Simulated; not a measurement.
**MoSSe/WS2 (heterobilayer): the gap up the ladder of methods**

Aim: the gap of MoSSe/WS2 (heterobilayer) at several levels of theory on one structure, with the time that each takes.

Method: density functionals, hybrids and G0W0, plane waves, PAW.

### 1. The starting structure

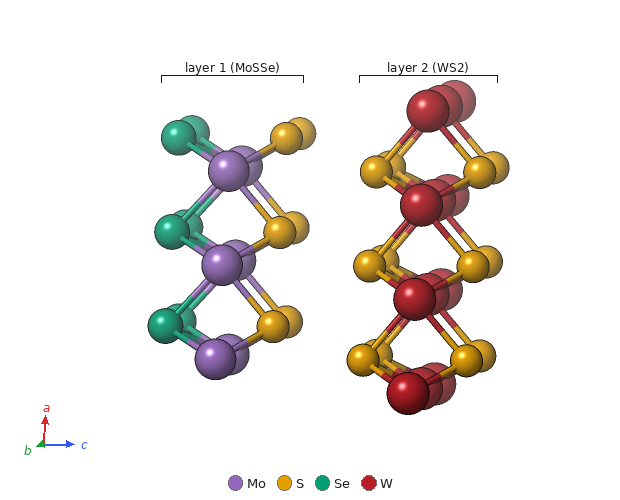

Start, viewed from the side, with the c axis across the page; molybdenum purple, sulfur orange, selenium teal, tungsten red. 3×2×1 cells are drawn. Bonds to atoms that aren't drawn are left out. Some periodic images of atoms are drawn too.

The cell holds 6 atoms: 1 Mo, 3 S, 1 Se and 1 W. Its edges and angles: a = 3.155 Å, b = 3.155 Å, c = 41.700 Å, α = 90.0°, β = 90.0°, γ = 120.0°. It derives from Mo1S1Se1. Regions: layer 1 (MoSSe), 3 atoms (1 Mo, 1 S and 1 Se); layer 2 (WS2), 3 atoms (1 W and 2 S). Vacuum lies along c.

Structure file:

```cif
data_structure
_symmetry_space_group_name_H-M 'P 1'
_symmetry_Int_Tables_number 1
_cell_length_a 3.1550
_cell_length_b 3.1550
_cell_length_c 41.7000
_cell_angle_alpha 90.000
_cell_angle_beta 90.000
_cell_angle_gamma 120.000
_cell_volume 359.47
loop_
_atom_site_label
_atom_site_type_symbol
_atom_site_fract_x
_atom_site_fract_y
_atom_site_fract_z
_atom_site_occupancy
Mo1 Mo 0.33333 0.66667 0.43012 1
S2 S 0.66667 0.33333 0.46682 1
Se3 Se 0.66667 0.33333 0.38937 1
W4 W 0.00000 0.00000 0.57346 1
S5 S 0.33333 0.66667 0.61063 1
S6 S 0.33333 0.66667 0.53627 1
```

The structure was relaxed with LDA. The runs that relaxed it are not among those shown. Spin-orbit coupling is left out unless a step names it. The Coulomb interaction is cut off across the vacuum.

The logs state that the PAW files were generated under PBE.

### 2. LDA on the 9×9×1 mesh

Levels along a band path and on the mesh show where this functional puts the band edges.

This step: DFT, LDA, plane waves, PAW; PAW set soft_1.

input.yaml

```yaml
crystal:
  lattice:
    - [3.1550065893, 0.0, 0.0]
    - [-1.5775032947, 2.7323158554, 0.0]
    - [0.0, 0.0, 41.7]
  atoms:
    - { symbol: Mo, position: [0.3333333333, 0.6666666667, 0.4301214285] }
    - { symbol: S, position: [0.6666666667, 0.3333333333, 0.4668163373] }
    - { symbol: Se, position: [0.6666666667, 0.3333333333, 0.3893680195] }
    - { symbol: W, position: [0.0, 0.0, 0.5734614976] }
    - { symbol: S, position: [0.3333333333, 0.6666666667, 0.6106319805] }
    - { symbol: S, position: [0.3333333333, 0.6666666667, 0.5362741724] }
  periodic: [true, true, false]
kpoints:
  mp_grid: { grid: [9, 9, 1] }
  band_path:
    path:
      - [0, 0, 0]
      - [0.5, 0, 0]
      - [0.3333333333333, 0.3333333333333, 0]
      - [0, 0, 0]
    npoints: 10
hamiltonian:
  xc: lda
  pseudopotentials: { kind: paw, paw: { folder: soft_1 }, xc_functional: pbe }
scf:
  occupations: { method: fermi_dirac, width: 0.02 }
  n_extra_bands: 6
output:
  eigenvalues: true
  forces: true
  stress: true
  write_density: true
  write_potential: true
  elf: true
  volumetric_format: npy
```

The run is started by

```console
$ dft run input.yaml --threads 2 --pin off --max-ram 92160MiB --backend cuda --events-out ev --progress --plain --runs-dir out --devices 1 --max-vram 13GiB
```

Numbers of over 12 decimals in the logs are rounded to 6 here.

The log of the run:

```text
scf.n_extra_bands = 6 over 31 filled bands (N_el = 62.0): the run solves 37 bands
GPUs: using 1 of 1 available (devices: 1).
Engine: dft, x86_64-unknown-linux-gnu
Pseudopotentials: kind: paw
Pseudopotential: Mo, paw, valence charge 14, recommended cutoff 420 eV (normal), soft_1/Mo.paw
Pseudopotential: S, paw, valence charge 6, recommended cutoff 420 eV (normal), soft_1/S.paw
Pseudopotential: Se, paw, valence charge 16, recommended cutoff 420 eV (normal), soft_1/Se.paw
Pseudopotential: W, paw, valence charge 14, recommended cutoff 420 eV (normal), soft_1/W.paw
Functional definition: SPW92
  exchange = slater_x
  correlation = pw_c
device memory: the entry about to start is reckoned to put 4.2 GiB on a device that reports 56.9 GiB free (of which the cap on the GPU budget leaves the run 13.0 GiB)
GPU FFT provider: cuFFT
GPU libraries: cuBLAS 13.8.2, cuFFT 12.4.0, cuSOLVER 12.3.4
Crystal: 6 atoms, lattice volume = 359.474 Å³
Basis set: ecut = 420 eV, 6919 PW (Γ)
Bands: 37, of which v1, the nominal top of the filled ones, is band 31 counted from 1 (30 counted from 0)
Symmetry: 6 space group operations
Space group: P3m1 (ITA 156), of the structure as read, at distance tolerance 7.1e-5 Å
k-points: 12 of 81 (time reversal used)
Non-local potential: Mo, projectors of the file, l = 0: 3, l = 1: 2, l = 2: 2, l = 3: 1
Non-local potential: S, projectors of the file, l = 0: 2, l = 1: 2, l = 2: 1
Non-local potential: Se, projectors of the file, l = 0: 2, l = 1: 2, l = 2: 3, l = 3: 1
Non-local potential: W, projectors of the file, l = 0: 3, l = 1: 2, l = 2: 2, l = 3: 1
PAW form: soft (Blöchl's): semilocal exchange-correlation on the pseudo side does not see the compensation charge
PAW frozen core: Mo, regenerated for the run's functional, and the local potential with it (the file was generated under x = pbe(κ = 0.804, μ = 0.219515), c = pbe(β = 0.066725))
PAW frozen core: S, regenerated for the run's functional, and the local potential with it (the file was generated under x = pbe(κ = 0.804, μ = 0.219515), c = pbe(β = 0.066725))
PAW frozen core: Se, regenerated for the run's functional, and the local potential with it (the file was generated under x = pbe(κ = 0.804, μ = 0.219515), c = pbe(β = 0.066725))
PAW frozen core: W, regenerated for the run's functional, and the local potential with it (the file was generated under x = pbe(κ = 0.804, μ = 0.219515), c = pbe(β = 0.066725))
PAW one-centre angular grid: Mo, 590 points (default); XC on 64 Gauss nodes
PAW one-centre angular grid: S, 110 points (default); XC on 64 Gauss nodes
PAW one-centre angular grid: Se, 590 points (default); XC on 64 Gauss nodes
PAW one-centre angular grid: W, 590 points (default); XC on 64 Gauss nodes
Initial wavefunctions: pseudopotential atomic-orbital guess
GPU buffer pool allocated for 165888 grid points (all kernels)
GPU transforms: local potential and band sums: pruned to the plane-wave sphere, on 24×24×288
Functional: x = slater, c = lda
SCF iter   1: F=—  HF=-22972.307414 eV  |F-HF|=—  |Δ(HF+E_count)|=         —  Δρ=3.47e-2  dr2=6.03e0  ethr=3.10e-3  ⟨swp⟩=17.9  Hψ=3509  notcnv=0
preconditioner: auto → Resta (q_TF=auto, 2.036 Å⁻¹)  ε∞=2.9  [insulator: Δε(μ)=0.844 eV  Ē_g=8.617 eV  σ=0.020 eV  W_gap=1.00  n_scr=26 (ndim 8)  ℏωp=11.8 eV  f_vac=0.687  D(μ)=0.00/eV (n_scr^D=0)  ε∞_Penn≈2.9  vacuum switching on, ρ_ref=5.4e-3 e/Å³]
SCF iter   2: F=—  HF=-22971.197513 eV  |F-HF|=—  |Δ(HF+E_count)|=    1.11e0  Δρ=1.88e-2  dr2=4.17e0  ethr=3.10e-3  ⟨swp⟩=4.8  Hψ=1220  notcnv=0  defer=20
preconditioner: auto → LDOS  [metal: Δε(μ)=0.124 eV  Ē_g=7.954 eV  σ=0.020 eV  W_gap=0.50  n_scr=26 (ndim 8)  ℏωp=11.8 eV  f_vac=0.687  D(μ)=0.62/eV (n_scr^D=6)  β→1.0]
SCF iter   3: F=—  HF=-22970.816178 eV  |F-HF|=—  |Δ(HF+E_count)|=   3.81e-1  Δρ=8.64e-3  dr2=1.03e0  ethr=3.10e-3  ⟨swp⟩=5.2  Hψ=1100  notcnv=0  defer=18
SCF iter   4: F=—  HF=-22970.675281 eV  |F-HF|=—  |Δ(HF+E_count)|=   1.41e-1  Δρ=4.84e-3  dr2=3.59e-1  ethr=1.67e-3  ⟨swp⟩=4.1  Hψ=864  notcnv=0  defer=17
SCF iter   5: F=—  HF=-22970.646775 eV  |F-HF|=—  |Δ(HF+E_count)|=   2.85e-2  Δρ=2.30e-3  dr2=1.72e-1  ethr=5.80e-4  ⟨swp⟩=4.8  Hψ=933  notcnv=0  defer=16
SCF iter   6: F=—  HF=-22970.638787 eV  |F-HF|=—  |Δ(HF+E_count)|=   7.99e-3  Δρ=2.08e-3  dr2=5.19e-2  ethr=2.77e-4  ⟨swp⟩=4.3  Hψ=729  notcnv=0  defer=16
SCF iter   7: F=—  HF=-22970.632792 eV  |F-HF|=—  |Δ(HF+E_count)|=   6.00e-3  Δρ=9.99e-4  dr2=1.20e-2  ethr=8.37e-5  ⟨swp⟩=2.9  Hψ=689  notcnv=0  defer=16
SCF iter   8: F=—  HF=-22970.631609 eV  |F-HF|=—  |Δ(HF+E_count)|=   1.18e-3  Δρ=3.80e-4  dr2=2.75e-3  ethr=1.94e-5  ⟨swp⟩=3.8  Hψ=866  notcnv=0  defer=16
SCF iter   9: F=—  HF=-22970.631405 eV  |F-HF|=—  |Δ(HF+E_count)|=   2.04e-4  Δρ=1.65e-4  dr2=6.02e-5  ethr=4.44e-6  ⟨swp⟩=2.8  Hψ=732  notcnv=0  defer=16
SCF iter  10: F=—  HF=-22970.631592 eV  |F-HF|=—  |Δ(HF+E_count)|=   1.87e-4  Δρ=7.70e-5  dr2=2.60e-5  ethr=9.70e-8  ⟨swp⟩=3.9  Hψ=1077  notcnv=0  defer=16
SCF iter  11: F=—  HF=-22970.631598 eV  |F-HF|=—  |Δ(HF+E_count)|=   5.78e-6  Δρ=2.73e-5  dr2=5.90e-6  ethr=4.20e-8  ⟨swp⟩=2.8  Hψ=741  notcnv=0  defer=16
SCF iter  12: F=—  HF=-22970.631599 eV  |F-HF|=—  |Δ(HF+E_count)|=   1.05e-6  Δρ=6.95e-6  dr2=1.87e-7  ethr=9.52e-9  ⟨swp⟩=2.9  Hψ=774  notcnv=0  defer=16
SCF iter  13: F=-22970.631599 eV  HF=-22970.631599 eV  |F-HF|=5.91e-8  |Δ(HF+E_count)|=   2.37e-7  Δρ=3.57e-6  dr2=1.00e-7  ethr=1.61e-10  ⟨swp⟩=30.2  Hψ=5959  notcnv=0
SCF 1 converged in 13 iterations: F = -22970.631599 eV  dr2 = 1.00e-7
[...]
device memory: the entry about to start is reckoned to put 2.8 GiB on a device that reports 57.3 GiB free (of which the cap on the GPU budget leaves the run 13.0 GiB)
NSCF: frozen V_eff on 31 k-points
WARN: The output density's exchange-correlation potential varies sharply where the density is thin. Do not read a vacuum level from v_tot or v_xc, or from such a field of the output density. On a cell that repeats whose density bears no net charge and no dipole along the vacuum's axis use v_es (v_loc + v_h of the components); under efield.dipole_correction with no amplitude use v_es + v_field, which holds any externa [...]
SCF converged after 13 iterations
Free energy (F): -22970.631599 eV
Harris-Foulkes:  -22970.631599 eV  (|F-HF|=5.91e-8)
Internal energy: -22970.631599 eV  (E = F + TS)
E sigma→0 (E₀):  -22970.631599 eV
Fermi energy:    -4.624145 eV
--- Per-component energies (eV) ---
  E_band       = -1726.651442
  E_kinetic    = 1281.255177
  E_local      = -268238.534892  (includes V_loc(G=0)·N_el)
  E_nonlocal   = -109.341319
  E_hartree    = 133344.942692
  E_xc         = -793.557816
  E_vxc        = -794.325347  (∫ρ·V_xc dr)
  E_paw        = -15200.971367  (= ΣΔE_a)
  E_vpaw       = -555.554859  (= ΣTr[D̂ρ^β])
  E_aug_tail   = -0.000172  (compensation charges beyond the density's cutoff)
  E_ewald      = 126742.143080
  E_core_change = 3.433018  (= ΣΔE_core)
  E_smearing   = -0.000000  (= −TS)
  E_closure    = 0.000000  (closes the sum)
  Σ components = -22970.631599   (vs F -22970.631599, Δ=0.00e0)
--- Forces (eV/Å), atoms counted from 1 ---
  atom   1  Mo     0.00000000    -0.00000000     0.00342711
  atom   2  S     -0.00000000     0.00000000    -0.00107445
  atom   3  Se     0.00000000     0.00000000    -0.00258035
  atom   4  W      0.00000000    -0.00000000     0.00028433
  atom   5  S      0.00000000     0.00000000     0.00110618
  atom   6  S      0.00000000     0.00000000    -0.00100594
  max |Σ_I F_I| component: 1.57e-4 eV/Å
--- 2D stress c σ (N/m, compression-positive) ---
        0.003842       0.000000       0.000000
        0.000000       0.003842       0.000000
        0.000000       0.000000       0.000000
  P = ½ c Tr σ = 0.0038 N/m
--- Band table (eV; the first three rows and the last of 12) ---
  k-point 0: bands = [... 27 lower, -6.9652, -6.9652, -6.1172, -5.0730, -2.8376, -2.8376, -2.6204, -2.6204, ... 2 higher]
  k-point 1: bands = [... 27 lower, -7.0065, -6.8615, -6.1220, -5.3797, -3.1884, -3.0328, -2.8130, -2.7961, ... 2 higher]
  k-point 2: bands = [... 27 lower, -7.2961, -7.0095, -6.4792, -6.2099, -3.9102, -3.2521, -3.2483, -2.8952, ... 2 higher]
  k-point 11: bands = [... 27 lower, -8.1278, -7.8548, -5.8769, -5.5954, -4.0177, -3.7533, -3.1438, -2.5398, ... 2 higher]
```

Run time: 7.7 s. Hardware: 1 × NVIDIA H100 80GB HBM3 (shared by 6 runs) with 2 threads of AMD EPYC 7R13 (Zen 3), shared host; peak memory 1.1 GiB.

Reading the cycles: dr2 is the Hartree energy of the density residual (eV), the measure of convergence; HF is the Harris–Foulkes estimate of the energy, which meets the free energy F at convergence.

This step gave:

| Quantity | Value |
| --- | --- |
| filled bands | 31 |
| gap | 0.8764 eV |
| valence top at | Γ |
| conduction bottom at | k = (0.167, 0.167, 0.000) |
| least direct gap | 1.578 eV |
| cell height | 41.7 Å |
| thickness between outer atoms | 9.227 Å |
| ionisation potential (top face) | 5.463 eV |
| electron affinity (top face) | 4.587 eV |

Over mesh and path the gap is 0.876 eV, from k = Γ to k = (0.167, 0.167, 0.000). The least direct gap found is 1.578 eV, at k = (0.333, 0.333, 0.000). On the 9×9×1 mesh alone the same run gives 0.947 eV, so that mesh misses an edge of LDA: 0.947 − 0.876 = +0.071 eV. The program's warnings for this run: xc potential rough in thin density.

### 3. LDA+SOC on the 9×9×1 mesh

This run has two-component orbitals with spin-orbit coupling.

This step: DFT, LDA with spin-orbit coupling, plane waves, PAW; PAW set soft_1.

input.yaml, as its differences from that of step 2:

```diff
@@ -17,13 +17,16 @@
     path:
-      - [0, 0, 0]
-      - [0.5, 0, 0]
-      - [0.3333333333333, 0.3333333333333, 0]
-      - [0, 0, 0]
-    npoints: 10
+      - [0.0, 0.0, 0.0]
+      - [0.5, 0.0, 0.0]
+      - [0.3333333333, 0.3333333333, 0.0]
+      - [0.1666666667, 0.1666666667, 0.0]
+    npoints: 1
 hamiltonian:
   xc: lda
-  pseudopotentials: { kind: paw, paw: { folder: soft_1 }, xc_functional: pbe }
+  pseudopotentials: { kind: paw_fr, paw: { folder: soft_1 }, xc_functional: pbe }
 scf:
   occupations: { method: fermi_dirac, width: 0.02 }
-  n_extra_bands: 6
+  n_extra_bands: 12
+magnetization:
+  noncollinear: true
+  spin_orbit: true
 output:
@@ -32,5 +35 @@
   stress: true
-  write_density: true
-  write_potential: true
-  elf: true
-  volumetric_format: npy
```

The log of the run:

```text
[...]
GPUs: using 1 of 1 available (devices: 1).
[...]
non-collinear run that drives no moment, with spin-orbit: no starting moment large enough to seed its density (crystal.atoms[].spin), no starting occupations that ask for one, no magnetisation constraint and no magnetic field, so the semilocal B_xc is pinned to zero
[...]
GPU FFT provider: cuFFT
GPU libraries: cuBLAS 13.8.2, cuFFT 12.4.0, cuSOLVER 12.3.4
Crystal: 6 atoms, lattice volume = 359.474 Å³
Basis set: ecut = 420 eV, 6919 PW (Γ)
Bands: 74, of which v1, the nominal top of the filled ones, is band 62 counted from 1 (61 counted from 0)
Symmetry: 6 space group operations + 6 with time reversal
[...]
k-points: 12 of 81 (time reversal used)
Projection manifold: j_resolved (fully-relativistic pseudo-atomic orbitals)
[...]
atom   2  S     -0.00000000     0.00000000     0.00011203
  atom   3  Se    -0.00000000     0.00000000    -0.00754934
  atom   4  W      0.00000000    -0.00000000    -0.00008846
  atom   5  S     -0.00000000     0.00000000     0.00170426
  atom   6  S      0.00000000     0.00000000    -0.00124389
  max |Σ_I F_I| component: 1.75e-4 eV/Å
--- 2D stress c σ (N/m, compression-positive) ---
       -0.013918       0.000000       0.000000
        0.000000      -0.013918       0.000000
        0.000000       0.000000       0.000000
  P = ½ c Tr σ = -0.0139 N/m
--- Band table (eV; the first three rows and the last of 12) ---
  k-point 0: bands = [... 58 lower, -6.0948, -6.0948, -5.0581, -5.0581, -2.8860, -2.8860, -2.8010, -2.8010, ... 8 higher]
  k-point 1: bands = [... 58 lower, -6.1302, -6.0841, -5.3704, -5.3628, -3.2091, -3.1967, -3.0471, -3.0359, ... 8 higher]
  k-point 2: bands = [... 58 lower, -6.4837, -6.4572, -6.1972, -6.1869, -3.9252, -3.8908, -3.3049, -3.2932, ... 8 higher]
  k-point 11: bands = [... 58 lower, -5.9555, -5.7977, -5.7902, -5.3710, -4.0247, -4.0115, -3.7851, -3.7546, ... 8 higher]
[key lines of the parts left out:]
SCF converged after 14 iterations
Magnetization: |M| = 0.0000 μB,  M = (+0.0000, +0.0000, +0.0000) μB
Free energy (F): -22995.564769 eV
Fermi energy:    -4.617785 eV
```

Elapsed: 12 s, on 1 × NVIDIA H100 80GB HBM3 (shared by 6 runs) with 2 threads; peak memory 1.2 GiB; 16 s of CPU time.

Numbers from this step:

```
gap                             : 0.8556 eV
valence top at                  : Γ
conduction bottom at            : k = (0.167, 0.167, 0.000)
least direct gap                : 1.346 eV
cell height                     : 41.7 Å
thickness between outer atoms   : 9.227 Å
ionisation potential (top face) : 5.450 eV
electron affinity (top face)    : 4.594 eV
```

Over mesh and listed points the gap is 0.856 eV, from k = Γ to k = (0.167, 0.167, 0.000). The least direct gap found is 1.346 eV, at k = (0.333, 0.333, 0.000). On the 9×9×1 mesh alone the same run gives 0.921 eV, so that mesh misses an edge of LDA+SOC: 0.921 − 0.856 = +0.065 eV. LDA+SOC against LDA: 0.856 − 0.876 = −0.020 eV, with the same mesh, set of files (read in its fully relativistic form for the spin-orbit run) and cutoff, and both edges at the same k points. The spin-orbit run sees mesh and listed points alone, so its gap is an upper bound: the coupling can move an edge off these points, the more so as this crystal has no centre of inversion, and the change over the zone, its sign included where it is small, is not known.

### 4. HSE06 on the 9×9×1 mesh

HSE06 mixes in a quarter of exact exchange at short range.

This step: DFT, HSE06, plane waves, PAW; PAW set soft_1.

input.yaml, the sections that differ from step 3:

```yaml
hamiltonian:
  xc: hse06
  pseudopotentials: { kind: paw, paw: { folder: soft_1 } }
scf:
  occupations: { method: fixed }
  n_extra_bands: 6
output:
  eigenvalues: true
  write_density: true
  write_potential: true
  elf: true
  volumetric_format: npy
# crystal, kpoints: as in step 3
# magnetization: removed
```

The log of the run:

```text
[...]
GPUs: using 1 of 1 available (devices: 1).
[...]
davidson cushion auto → on  (no smearing: the cushion is to keep the highest requested band from converging to the state above it; pin scf.eigensolver.cushion to override)
[...]
GPU FFT provider: cuFFT
GPU libraries: cuBLAS 13.8.2, cuFFT 12.4.0, cuSOLVER 12.3.4
Crystal: 6 atoms, lattice volume = 359.474 Å³
Basis set: ecut = 420 eV, 6919 PW (Γ)
[...]
k-point 0: bands = [... 27 lower, -7.2773, -7.2773, -6.3317, -5.2235, -2.2840, -2.2840, -2.0101, -2.0101, ... 2 higher]
  k-point 1: bands = [... 27 lower, -7.4114, -7.2330, -6.3667, -5.5638, -2.6539, -2.4741, -2.2834, -2.2131, ... 2 higher]
  k-point 2: bands = [... 27 lower, -7.7062, -7.4595, -6.7890, -6.4627, -3.4362, -2.7745, -2.6991, -2.3635, ... 2 higher]
  k-point 11: bands = [... 27 lower, -8.7110, -8.4626, -6.0321, -5.7029, -3.6658, -3.3574, -2.5464, -1.8887, ... 2 higher]
  the weakly bound empty levels are not read free of the cell's end (exact_exchange)
[key lines of the parts left out:]
Free energy (F): -23527.914452 eV
Fermi energy:    -5.223499 eV
```

The job ended after 64 s (1 × NVIDIA H100 80GB HBM3 (shared by 6 runs) with 2 threads; peak memory 2.1 GiB).

This step gave:

```
gap                             : 1.459 eV
valence top at                  : Γ
conduction bottom at            : k = (0.167, 0.167, 0.000)
least direct gap                : 2.037 eV
ionisation potential (top face) : 5.647 eV
electron affinity (top face)    : 4.187 eV
exact-exchange fraction         : 0.25
```

Over mesh and listed points the gap is 1.459 eV, from k = Γ to k = (0.167, 0.167, 0.000). The least direct gap found is 2.037 eV, at k = (0.333, 0.333, 0.000). On the 9×9×1 mesh alone the same run gives 1.535 eV, so that mesh misses an edge of HSE06: 1.535 − 1.459 = +0.076 eV. HSE06 against LDA: 1.459 − 0.876 = +0.583 eV, with the same mesh, files and cutoff, and both edges at the same k points. The program's warnings for this run: metallic iterate; xc potential rough in thin density.

[end of part 1 of 2]

[Paths, hosts, dates, memory and timing lines, banners, echoed tables and standing remarks are left out of the program output.]

[Logs are printed without paths, hosts, clocks, repeated set-up lines and the standing remarks that a program may print on its own settings, such as how far it seeks lower states.]

[Runs of the session that timed out or met a known fault of the program may be left out.]

[Cells called generated may have been cut or substituted from an entry of the Crystallography Open Database or the Materials Project.]

[Hosts, paths, dates, database ids (printed as entryN), source tags and the programs' standing remarks are cut or masked in the printed files.]
